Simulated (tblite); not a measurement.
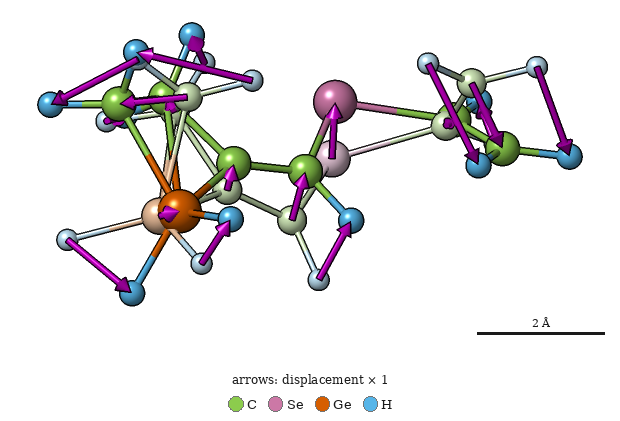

A relaxation of C$_{6}$H$_{10}$GeSe. The starting structure is drawn faded, the final one solid; purple arrows show the displacements, at their true length. The two geometries are superimposed by the best rigid fit.

Style: ball-and-stick. Shown at a tilt.

Method: GFN2-xTB geometry optimisation, gas phase (tblite 0.8.0). 

> Atoms of which element are displaced furthest, and by how much?

Hydrogen: up to 1.92 Å, against 1.17 Å for carbon.

> Describe the change and its energy.

The energy falls by 126.4 kJ/mol in 202 geometry steps. The largest move after the best rigid fit is that of an H atom, 1.92 Å. Largest moves by element: H 1.92 Å, C 1.17 Å, Se 0.92 Å, Ge 0.39 Å. Some distances before and after: C–Ge 2.375 → 2.536 Å, C–Ge 1.906 → 1.965 Å, C–Ge 1.941 → 1.996 Å, Ge–H 1.553 → 1.511 Å. Bond angles that change, for instance: C–C–C 86.7° → 101.2°, Ge–C–H 108.7° → 119.2°, Se–C–H 123.8° → 113.3°. Among other motions, torsion angles change about C–Se by about 40°, C–Se by about 35°.

Cost: the GFN2-xTB geometry optimisation behind this (18 atoms in its input) took 5.4 s on one thread of Intel Xeon at 2.5 GHz, with a peak memory of 0.18 GiB. The host was shared, so the time is rough.
